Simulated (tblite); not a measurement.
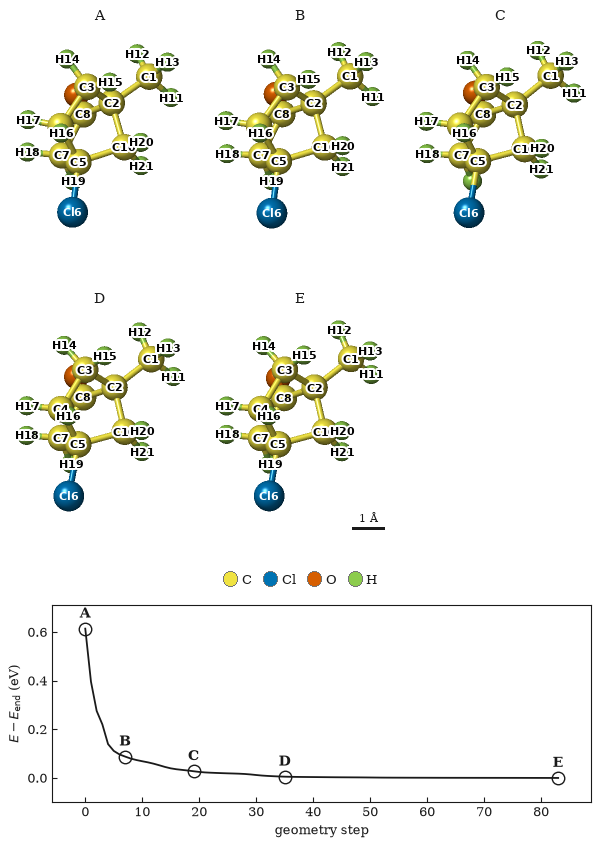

Frames of a relaxation of C$_{8}$H$_{11}$ClO, marked on the history of the run. A ball-and-stick model, seen from a free direction.

These are results of GFN2-xTB geometry optimisation, gas phase in tblite 0.8.0, not measurements. 

What happens along the run?

Over 83 geometry steps the energy falls by 0.614 eV. An H atom moves most after the best rigid fit: 0.40 Å. Largest moves by element: H 0.40 Å, C 0.12 Å, Cl 0.11 Å, O 0.08 Å. Near-neighbour distances that change, for instance: C–C 1.453 → 1.523 Å, C–C 1.481 → 1.550 Å, C–Cl 1.721 → 1.776 Å, C–H 1.114 → 1.088 Å. Among the angles between lasting bonds that change: C–C–C 110.0° → 102.9°, H–C–H 116.5° → 109.6°, H–C–H 114.3° → 108.1°. From step 0 to 7: an H atom moves most (0.12 Å), energy −0.526 eV. From step 7 to 19: an H atom moves most (0.16 Å), energy −0.060 eV. From step 19 to 35: H atoms move most (0.17 Å), energy −0.022 eV. From step 35 to 83: an H atom moves most (0.15 Å), energy −0.005 eV.

| step | E − E(0), eV |
| --- | --- |
| 0 | 0.0000 |
| 1 | -0.2181 |
| 2 | -0.3385 |
| 3 | -0.3939 |
| 4 | -0.4749 |
| 5 | -0.5029 |
| 6 | -0.5173 |
| 7 | -0.5262 |
| 8 | -0.5345 |
| 9 | -0.5405 |
| 10 | -0.5454 |
| 14 | -0.5689 |
| 18 | -0.5836 |
| 22 | -0.5926 |
| 25 | -0.5951 |
| 29 | -0.5996 |
| 33 | -0.6070 |
| 37 | -0.6098 |
| 41 | -0.6107 |
| 45 | -0.6114 |
| 48 | -0.6118 |
| 52 | -0.6127 |
| 56 | -0.6131 |
| 60 | -0.6133 |
| 64 | -0.6135 |
| 68 | -0.6136 |
| 71 | -0.6137 |
| 75 | -0.6138 |
| 79 | -0.6139 |
| 83 | -0.6141 |

Cost: the GFN2-xTB geometry optimisation behind this (21 atoms in its input) took 1 s (wall time) on one thread of Intel Xeon at 2.7 GHz, with a peak memory of 0.18 GiB. The host was shared with other jobs.
